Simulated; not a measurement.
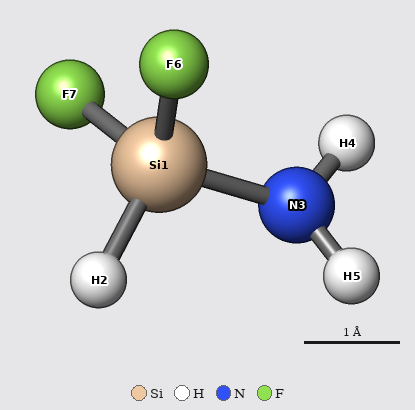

Fig. 1: The structure as given in the input (ball-and-stick view, seen at a tilt; atoms are numbered from 1 in the order of the input).

Molecular dynamics, with input and output: SiNH3F2 (part 1 of 3)

- system: SiNH3F2
- method: RKS PBE0-D4/6-31G*

It belongs to a series of runs on one base structure; here: dynamics from the start. Figures and captions count atoms from 1; the log counts them from 0 in places.

**Log**
```
Engine: dft, aarch64-unknown-linux-gnu
Functional definition: PBE0
  parameter a = 0.25
  parameter kappa = 0.804
  parameter beta = 0.06672455060314922
  exchange = (1 - a)*pbe_x(kappa = kappa, mu = beta*pi^2/3) + a*exact_x
  correlation = pbe_c(beta = beta)
705 factors; integrals over basis functions are off by at most 4.6e-4 eV
mean field evaluation 1: about -14837.6713 eV, gradient 5.9e1 eV
mean field evaluation 2: about -14833.2066 eV, gradient 7.5e1 eV
mean field evaluation 4: about -14843.5037 eV, gradient 1.5e0 eV
mean field evaluation 8: about -14843.5264 eV, gradient 1.2e-2 eV
mean field -14843.52636004 eV, -545.4895324281 hartree, gradient 2.1e-5 eV, S^2 0.000000; 0 other end points of the search recorded, 0 dependent functions left out
the calculation of the forces begins
reference -14843.52638477 eV, -545.4895333366 hartree; 21, 21 occupied and 49, 49 virtual orbitals, 705 factors
md step     0: t =     0.00 fs  T =  2571.4 K  F+E_penalty+E_count = -14843.61782987 eV  E_kin = 2.326680 eV  (23 SCF iters)
these checks for a lower state are left out or cut short: starts, cluster_reference, orbital_swaps, neighbouring_geometries, increment
705 factors; integrals over basis functions are off by at most 5.2e-4 eV
mean field evaluation 16: about -14843.4577 eV, gradient 1.3e-2 eV
mean field -14843.47671450 eV, -545.4877079878 hartree, gradient 8.3e-5 eV, S^2 0.000000; 0 other end points of the search recorded, 0 dependent functions left out
the calculation of the forces begins
reference -14843.47673916 eV, -545.4877088941 hartree; 21, 21 occupied and 49, 49 virtual orbitals, 705 factors
md step     1: t =     0.50 fs  T =  2476.1 K  F+E_penalty+E_count = -14843.56863711 eV  E_kin = 2.240392 eV  (25 SCF iters, 3 dispersion substeps)
[... from here on the SCF iterations and repeated set-up lines of each step are left out, up to the last step ...]
md step     2: t =     1.00 fs  T =  2322.1 K  F+E_penalty+E_count = -14843.44208865 eV  E_kin = 2.101083 eV  (24 SCF iters, 3 dispersion substeps)
md step     3: t =     1.50 fs  T =  2210.4 K  F+E_penalty+E_count = -14843.27920143 eV  E_kin = 2.000027 eV  (24 SCF iters, 3 dispersion substeps)
md step     4: t =     2.00 fs  T =  2071.6 K  F+E_penalty+E_count = -14843.11124207 eV  E_kin = 1.874459 eV  (25 SCF iters, 3 dispersion substeps)
md step     5: t =     2.50 fs  T =  1725.5 K  F+E_penalty+E_count = -14842.95478714 eV  E_kin = 1.561243 eV  (27 SCF iters, 3 dispersion substeps)
md step     6: t =     3.00 fs  T =  1541.6 K  F+E_penalty+E_count = -14842.81411732 eV  E_kin = 1.394851 eV  (27 SCF iters, 3 dispersion substeps)
md step     7: t =     3.50 fs  T =  1413.9 K  F+E_penalty+E_count = -14842.67925153 eV  E_kin = 1.279361 eV  (27 SCF iters, 3 dispersion substeps)
md step     8: t =     4.00 fs  T =  1295.0 K  F+E_penalty+E_count = -14842.54554004 eV  E_kin = 1.171731 eV  (27 SCF iters, 3 dispersion substeps)
md step     9: t =     4.50 fs  T =  1071.7 K  F+E_penalty+E_count = -14842.42271334 eV  E_kin = 0.969711 eV  (27 SCF iters, 3 dispersion substeps)
md step    10: t =     5.00 fs  T =  1005.0 K  F+E_penalty+E_count = -14842.33702340 eV  E_kin = 0.909348 eV  (27 SCF iters, 3 dispersion substeps)
md step    11: t =     5.50 fs  T =   973.0 K  F+E_penalty+E_count = -14842.29971235 eV  E_kin = 0.880432 eV  (27 SCF iters, 3 dispersion substeps)
md step    12: t =     6.00 fs  T =   899.8 K  F+E_penalty+E_count = -14842.31162395 eV  E_kin = 0.814160 eV  (28 SCF iters, 3 dispersion substeps)
md step    13: t =     6.50 fs  T =   904.6 K  F+E_penalty+E_count = -14842.37715091 eV  E_kin = 0.818461 eV  (28 SCF iters, 3 dispersion substeps)
md step    14: t =     7.00 fs  T =  1019.7 K  F+E_penalty+E_count = -14842.48285405 eV  E_kin = 0.922638 eV  (27 SCF iters, 3 dispersion substeps)
md step    15: t =     7.50 fs  T =  1159.1 K  F+E_penalty+E_count = -14842.61078359 eV  E_kin = 1.048742 eV  (27 SCF iters, 3 dispersion substeps)
md step    16: t =     8.00 fs  T =  1317.0 K  F+E_penalty+E_count = -14842.74246822 eV  E_kin = 1.191638 eV  (27 SCF iters, 3 dispersion substeps)
md step    17: t =     8.50 fs  T =  1444.3 K  F+E_penalty+E_count = -14842.85311098 eV  E_kin = 1.306819 eV  (25 SCF iters, 3 dispersion substeps)
md step    18: t =     9.00 fs  T =  1542.0 K  F+E_penalty+E_count = -14842.92805592 eV  E_kin = 1.395272 eV  (27 SCF iters, 3 dispersion substeps)
md step    19: t =     9.50 fs  T =  1641.4 K  F+E_penalty+E_count = -14842.95811816 eV  E_kin = 1.485127 eV  (27 SCF iters, 3 dispersion substeps)
md step    20: t =    10.00 fs  T =  1646.0 K  F+E_penalty+E_count = -14842.93867286 eV  E_kin = 1.489347 eV  (27 SCF iters, 3 dispersion substeps)
md step    21: t =    10.50 fs  T =  1603.4 K  F+E_penalty+E_count = -14842.88456728 eV  E_kin = 1.450804 eV  (24 SCF iters, 3 dispersion substeps)
md step    22: t =    11.00 fs  T =  1507.3 K  F+E_penalty+E_count = -14842.80252543 eV  E_kin = 1.363796 eV  (24 SCF iters, 3 dispersion substeps)
md step    23: t =    11.50 fs  T =  1402.5 K  F+E_penalty+E_count = -14842.69377376 eV  E_kin = 1.269020 eV  (24 SCF iters, 3 dispersion substeps)
md step    24: t =    12.00 fs  T =  1272.5 K  F+E_penalty+E_count = -14842.59418851 eV  E_kin = 1.151386 eV  (24 SCF iters, 3 dispersion substeps)
md step    25: t =    12.50 fs  T =  1204.3 K  F+E_penalty+E_count = -14842.55756583 eV  E_kin = 1.089635 eV  (24 SCF iters, 3 dispersion substeps)
md step    26: t =    13.00 fs  T =  1346.8 K  F+E_penalty+E_count = -14842.60709831 eV  E_kin = 1.218633 eV  (24 SCF iters, 3 dispersion substeps)
md step    27: t =    13.50 fs  T =  1473.1 K  F+E_penalty+E_count = -14842.72881755 eV  E_kin = 1.332925 eV  (24 SCF iters, 3 dispersion substeps)
md step    28: t =    14.00 fs  T =  1678.1 K  F+E_penalty+E_count = -14842.88729218 eV  E_kin = 1.518336 eV  (24 SCF iters, 3 dispersion substeps)
md step    29: t =    14.50 fs  T =  1927.0 K  F+E_penalty+E_count = -14843.04930793 eV  E_kin = 1.743564 eV  (25 SCF iters, 3 dispersion substeps)
md step    30: t =    15.00 fs  T =  2096.8 K  F+E_penalty+E_count = -14843.17960201 eV  E_kin = 1.897228 eV  (24 SCF iters, 3 dispersion substeps)
md step    31: t =    15.50 fs  T =  2235.4 K  F+E_penalty+E_count = -14843.25267088 eV  E_kin = 2.022639 eV  (25 SCF iters, 3 dispersion substeps)
md step    32: t =    16.00 fs  T =  2182.2 K  F+E_penalty+E_count = -14843.27033889 eV  E_kin = 1.974531 eV  (25 SCF iters, 3 dispersion substeps)
md step    33: t =    16.50 fs  T =  2229.7 K  F+E_penalty+E_count = -14843.24704143 eV  E_kin = 2.017460 eV  (24 SCF iters, 3 dispersion substeps)
md step    34: t =    17.00 fs  T =  2118.8 K  F+E_penalty+E_count = -14843.18259192 eV  E_kin = 1.917114 eV  (25 SCF iters, 3 dispersion substeps)
md step    35: t =    17.50 fs  T =  1860.0 K  F+E_penalty+E_count = -14843.08159292 eV  E_kin = 1.682936 eV  (24 SCF iters, 3 dispersion substeps)
md step    36: t =    18.00 fs  T =  1763.9 K  F+E_penalty+E_count = -14842.95027227 eV  E_kin = 1.596015 eV  (25 SCF iters, 3 dispersion substeps)
md step    37: t =    18.50 fs  T =  1670.3 K  F+E_penalty+E_count = -14842.80404875 eV  E_kin = 1.511348 eV  (25 SCF iters, 3 dispersion substeps)
md step    38: t =    19.00 fs  T =  1465.6 K  F+E_penalty+E_count = -14842.67385861 eV  E_kin = 1.326099 eV  (25 SCF iters, 3 dispersion substeps)
md step    39: t =    19.50 fs  T =  1319.5 K  F+E_penalty+E_count = -14842.58930722 eV  E_kin = 1.193881 eV  (25 SCF iters, 3 dispersion substeps)
md step    40: t =    20.00 fs  T =  1259.4 K  F+E_penalty+E_count = -14842.55422211 eV  E_kin = 1.139498 eV  (25 SCF iters, 3 dispersion substeps)
md step    41: t =    20.50 fs  T =  1331.3 K  F+E_penalty+E_count = -14842.55526438 eV  E_kin = 1.204617 eV  (26 SCF iters, 3 dispersion substeps)
md step    42: t =    21.00 fs  T =  1326.2 K  F+E_penalty+E_count = -14842.57742111 eV  E_kin = 1.199931 eV  (25 SCF iters, 3 dispersion substeps)
md step    43: t =    21.50 fs  T =  1355.8 K  F+E_penalty+E_count = -14842.60129139 eV  E_kin = 1.226740 eV  (24 SCF iters, 3 dispersion substeps)
md step    44: t =    22.00 fs  T =  1362.2 K  F+E_penalty+E_count = -14842.62071797 eV  E_kin = 1.232502 eV  (25 SCF iters, 3 dispersion substeps)
md step    45: t =    22.50 fs  T =  1355.6 K  F+E_penalty+E_count = -14842.64390741 eV  E_kin = 1.226577 eV  (25 SCF iters, 3 dispersion substeps)
md step    46: t =    23.00 fs  T =  1348.5 K  F+E_penalty+E_count = -14842.67697287 eV  E_kin = 1.220169 eV  (24 SCF iters, 3 dispersion substeps)
md step    47: t =    23.50 fs  T =  1482.3 K  F+E_penalty+E_count = -14842.72255937 eV  E_kin = 1.341196 eV  (25 SCF iters, 3 dispersion substeps)
md step    48: t =    24.00 fs  T =  1504.9 K  F+E_penalty+E_count = -14842.77771539 eV  E_kin = 1.361699 eV  (25 SCF iters, 3 dispersion substeps)
md step    49: t =    24.50 fs  T =  1537.0 K  F+E_penalty+E_count = -14842.83133157 eV  E_kin = 1.390719 eV  (24 SCF iters, 3 dispersion substeps)
md step    50: t =    25.00 fs  T =  1593.9 K  F+E_penalty+E_count = -14842.86179771 eV  E_kin = 1.442238 eV  (25 SCF iters, 3 dispersion substeps)
md step    51: t =    25.50 fs  T =  1664.6 K  F+E_penalty+E_count = -14842.83356323 eV  E_kin = 1.506169 eV  (25 SCF iters, 3 dispersion substeps)
md step    52: t =    26.00 fs  T =  1590.9 K  F+E_penalty+E_count = -14842.70731704 eV  E_kin = 1.439449 eV  (25 SCF iters, 3 dispersion substeps)
md step    53: t =    26.50 fs  T =  1414.8 K  F+E_penalty+E_count = -14842.47886336 eV  E_kin = 1.280157 eV  (25 SCF iters, 3 dispersion substeps)
md step    54: t =    27.00 fs  T =  1060.2 K  F+E_penalty+E_count = -14842.20738657 eV  E_kin = 0.959309 eV  (25 SCF iters, 3 dispersion substeps)
md step    55: t =    27.50 fs  T =   827.4 K  F+E_penalty+E_count = -14841.98852823 eV  E_kin = 0.748615 eV  (25 SCF iters, 3 dispersion substeps)
md step    56: t =    28.00 fs  T =   711.9 K  F+E_penalty+E_count = -14841.92027607 eV  E_kin = 0.644145 eV  (25 SCF iters, 3 dispersion substeps)
md step    57: t =    28.50 fs  T =   934.7 K  F+E_penalty+E_count = -14842.04914251 eV  E_kin = 0.845745 eV  (24 SCF iters, 3 dispersion substeps)
md step    58: t =    29.00 fs  T =  1296.8 K  F+E_penalty+E_count = -14842.31820422 eV  E_kin = 1.173411 eV  (25 SCF iters, 3 dispersion substeps)
md step    59: t =    29.50 fs  T =  1670.6 K  F+E_penalty+E_count = -14842.60295900 eV  E_kin = 1.511596 eV  (25 SCF iters, 3 dispersion substeps)
md step    60: t =    30.00 fs  T =  1892.5 K  F+E_penalty+E_count = -14842.80046653 eV  E_kin = 1.712386 eV  (24 SCF iters, 3 dispersion substeps)
md step    61: t =    30.50 fs  T =  1887.1 K  F+E_penalty+E_count = -14842.86592620 eV  E_kin = 1.707484 eV  (27 SCF iters, 3 dispersion substeps)
md step    62: t =    31.00 fs  T =  1785.6 K  F+E_penalty+E_count = -14842.80761004 eV  E_kin = 1.615681 eV  (28 SCF iters, 3 dispersion substeps)
md step    63: t =    31.50 fs  T =  1678.0 K  F+E_penalty+E_count = -14842.66919553 eV  E_kin = 1.518309 eV  (29 SCF iters, 3 dispersion substeps)
md step    64: t =    32.00 fs  T =  1505.2 K  F+E_penalty+E_count = -14842.49792730 eV  E_kin = 1.361956 eV  (29 SCF iters, 3 dispersion substeps)
md step    65: t =    32.50 fs  T =  1390.6 K  F+E_penalty+E_count = -14842.33374819 eV  E_kin = 1.258257 eV  (28 SCF iters, 3 dispersion substeps)
md step    66: t =    33.00 fs  T =  1253.9 K  F+E_penalty+E_count = -14842.20844175 eV  E_kin = 1.134541 eV  (28 SCF iters, 3 dispersion substeps)
md step    67: t =    33.50 fs  T =  1147.0 K  F+E_penalty+E_count = -14842.13661153 eV  E_kin = 1.037842 eV  (28 SCF iters, 3 dispersion substeps)
md step    68: t =    34.00 fs  T =  1121.5 K  F+E_penalty+E_count = -14842.11200797 eV  E_kin = 1.014773 eV  (29 SCF iters, 3 dispersion substeps)
md step    69: t =    34.50 fs  T =  1066.0 K  F+E_penalty+E_count = -14842.11673818 eV  E_kin = 0.964573 eV  (26 SCF iters, 3 dispersion substeps)
md step    70: t =    35.00 fs  T =  1112.8 K  F+E_penalty+E_count = -14842.14207854 eV  E_kin = 1.006857 eV  (28 SCF iters, 3 dispersion substeps)
md step    71: t =    35.50 fs  T =  1189.8 K  F+E_penalty+E_count = -14842.17591629 eV  E_kin = 1.076536 eV  (25 SCF iters, 3 dispersion substeps)
md step    72: t =    36.00 fs  T =  1305.4 K  F+E_penalty+E_count = -14842.20155919 eV  E_kin = 1.181139 eV  (25 SCF iters, 3 dispersion substeps)
md step    73: t =    36.50 fs  T =  1444.7 K  F+E_penalty+E_count = -14842.23041110 eV  E_kin = 1.307152 eV  (24 SCF iters, 3 dispersion substeps)
md step    74: t =    37.00 fs  T =  1600.9 K  F+E_penalty+E_count = -14842.29296625 eV  E_kin = 1.448512 eV  (25 SCF iters, 3 dispersion substeps)
md step    75: t =    37.50 fs  T =  1766.2 K  F+E_penalty+E_count = -14842.42170162 eV  E_kin = 1.598065 eV  (24 SCF iters, 3 dispersion substeps)
md step    76: t =    38.00 fs  T =  1890.7 K  F+E_penalty+E_count = -14842.60880495 eV  E_kin = 1.710729 eV  (25 SCF iters, 3 dispersion substeps)
md step    77: t =    38.50 fs  T =  2176.4 K  F+E_penalty+E_count = -14842.80141434 eV  E_kin = 1.969279 eV  (25 SCF iters, 3 dispersion substeps)
md step    78: t =    39.00 fs  T =  2421.4 K  F+E_penalty+E_count = -14842.96688602 eV  E_kin = 2.190948 eV  (26 SCF iters, 3 dispersion substeps)
md step    79: t =    39.50 fs  T =  2613.5 K  F+E_penalty+E_count = -14843.08778536 eV  E_kin = 2.364707 eV  (24 SCF iters, 3 dispersion substeps)
md step    80: t =    40.00 fs  T =  2800.8 K  F+E_penalty+E_count = -14843.15747190 eV  E_kin = 2.534191 eV  (25 SCF iters, 3 dispersion substeps)
md step    81: t =    40.50 fs  T =  2799.2 K  F+E_penalty+E_count = -14843.16792709 eV  E_kin = 2.532758 eV  (24 SCF iters, 3 dispersion substeps)
md step    82: t =    41.00 fs  T =  2728.7 K  F+E_penalty+E_count = -14843.09940607 eV  E_kin = 2.469003 eV  (24 SCF iters, 3 dispersion substeps)
md step    83: t =    41.50 fs  T =  2505.1 K  F+E_penalty+E_count = -14842.94186410 eV  E_kin = 2.266700 eV  (25 SCF iters, 3 dispersion substeps)
md step    84: t =    42.00 fs  T =  2289.4 K  F+E_penalty+E_count = -14842.71329730 eV  E_kin = 2.071499 eV  (27 SCF iters, 3 dispersion substeps)
md step    85: t =    42.50 fs  T =  1945.1 K  F+E_penalty+E_count = -14842.46345779 eV  E_kin = 1.759994 eV  (27 SCF iters, 3 dispersion substeps)
md step    86: t =    43.00 fs  T =  1705.5 K  F+E_penalty+E_count = -14842.26026675 eV  E_kin = 1.543202 eV  (28 SCF iters, 3 dispersion substeps)
md step    87: t =    43.50 fs  T =  1698.9 K  F+E_penalty+E_count = -14842.17044329 eV  E_kin = 1.537213 eV  (27 SCF iters, 3 dispersion substeps)
md step    88: t =    44.00 fs  T =  1876.7 K  F+E_penalty+E_count = -14842.24411498 eV  E_kin = 1.698049 eV  (27 SCF iters, 3 dispersion substeps)
md step    89: t =    44.50 fs  T =  2140.8 K  F+E_penalty+E_count = -14842.42251646 eV  E_kin = 1.937031 eV  (27 SCF iters, 3 dispersion substeps)
md step    90: t =    45.00 fs  T =  2242.9 K  F+E_penalty+E_count = -14842.56657891 eV  E_kin = 2.029425 eV  (27 SCF iters, 3 dispersion substeps)
md step    91: t =    45.50 fs  T =  2325.4 K  F+E_penalty+E_count = -14842.62091876 eV  E_kin = 2.104079 eV  (24 SCF iters, 3 dispersion substeps)
md step    92: t =    46.00 fs  T =  2364.0 K  F+E_penalty+E_count = -14842.61015078 eV  E_kin = 2.139026 eV  (24 SCF iters, 3 dispersion substeps)
md step    93: t =    46.50 fs  T =  2419.2 K  F+E_penalty+E_count = -14842.57447377 eV  E_kin = 2.188937 eV  (27 SCF iters, 3 dispersion substeps)
md step    94: t =    47.00 fs  T =  2346.9 K  F+E_penalty+E_count = -14842.52775597 eV  E_kin = 2.123558 eV  (27 SCF iters, 3 dispersion substeps)
md step    95: t =    47.50 fs  T =  2094.5 K  F+E_penalty+E_count = -14842.45324003 eV  E_kin = 1.895116 eV  (27 SCF iters, 3 dispersion substeps)
md step    96: t =    48.00 fs  T =  1843.0 K  F+E_penalty+E_count = -14842.33816013 eV  E_kin = 1.667559 eV  (28 SCF iters, 3 dispersion substeps)
md step    97: t =    48.50 fs  T =  1662.6 K  F+E_penalty+E_count = -14842.17715052 eV  E_kin = 1.504324 eV  (27 SCF iters, 3 dispersion substeps)
md step    98: t =    49.00 fs  T =  1577.7 K  F+E_penalty+E_count = -14841.97877112 eV  E_kin = 1.427516 eV  (24 SCF iters, 3 dispersion substeps)
md step    99: t =    49.50 fs  T =  1341.2 K  F+E_penalty+E_count = -14841.78054712 eV  E_kin = 1.213570 eV  (28 SCF iters, 3 dispersion substeps)
md step   100: t =    50.00 fs  T =  1160.1 K  F+E_penalty+E_count = -14841.62275426 eV  E_kin = 1.049637 eV  (28 SCF iters, 3 dispersion substeps)
md step   101: t =    50.50 fs  T =  1028.0 K  F+E_penalty+E_count = -14841.52057415 eV  E_kin = 0.930126 eV  (28 SCF iters, 3 dispersion substeps)
md step   102: t =    51.00 fs  T =   905.0 K  F+E_penalty+E_count = -14841.48731531 eV  E_kin = 0.818842 eV  (28 SCF iters, 3 dispersion substeps)
md step   103: t =    51.50 fs  T =   928.4 K  F+E_penalty+E_count = -14841.52630137 eV  E_kin = 0.840079 eV  (28 SCF iters, 3 dispersion substeps)
md step   104: t =    52.00 fs  T =  1050.0 K  F+E_penalty+E_count = -14841.62611197 eV  E_kin = 0.950053 eV  (28 SCF iters, 3 dispersion substeps)
md step   105: t =    52.50 fs  T =  1244.9 K  F+E_penalty+E_count = -14841.76838963 eV  E_kin = 1.126386 eV  (27 SCF iters, 3 dispersion substeps)
md step   106: t =    53.00 fs  T =  1427.1 K  F+E_penalty+E_count = -14841.92624668 eV  E_kin = 1.291306 eV  (27 SCF iters, 3 dispersion substeps)
md step   107: t =    53.50 fs  T =  1553.3 K  F+E_penalty+E_count = -14842.06727687 eV  E_kin = 1.405491 eV  (27 SCF iters, 3 dispersion substeps)
md step   108: t =    54.00 fs  T =  1733.1 K  F+E_penalty+E_count = -14842.18203961 eV  E_kin = 1.568159 eV  (25 SCF iters, 3 dispersion substeps)
md step   109: t =    54.50 fs  T =  1888.7 K  F+E_penalty+E_count = -14842.28836430 eV  E_kin = 1.708968 eV  (24 SCF iters, 3 dispersion substeps)
md step   110: t =    55.00 fs  T =  2100.4 K  F+E_penalty+E_count = -14842.41502118 eV  E_kin = 1.900498 eV  (24 SCF iters, 3 dispersion substeps)
md step   111: t =    55.50 fs  T =  2185.1 K  F+E_penalty+E_count = -14842.57010937 eV  E_kin = 1.977131 eV  (24 SCF iters, 3 dispersion substeps)
md step   112: t =    56.00 fs  T =  2297.2 K  F+E_penalty+E_count = -14842.71869346 eV  E_kin = 2.078569 eV  (24 SCF iters, 3 dispersion substeps)
md step   113: t =    56.50 fs  T =  2437.8 K  F+E_penalty+E_count = -14842.79096727 eV  E_kin = 2.205727 eV  (24 SCF iters, 3 dispersion substeps)
md step   114: t =    57.00 fs  T =  2507.9 K  F+E_penalty+E_count = -14842.73521601 eV  E_kin = 2.269193 eV  (24 SCF iters, 3 dispersion substeps)
```

The PBE0-D4/6-31G* dynamics run behind this (7 atoms in its input) took 7.6 min of wall time on one thread of Arm Neoverse V2, with a peak memory of 0.12 GiB. Launch command: `dft run input.yaml --threads 1 --pin off --max-ram 2048MiB --backend cpu --events-out ev --progress --plain --runs-dir out`. The host was shared with other jobs. The program was a development build.
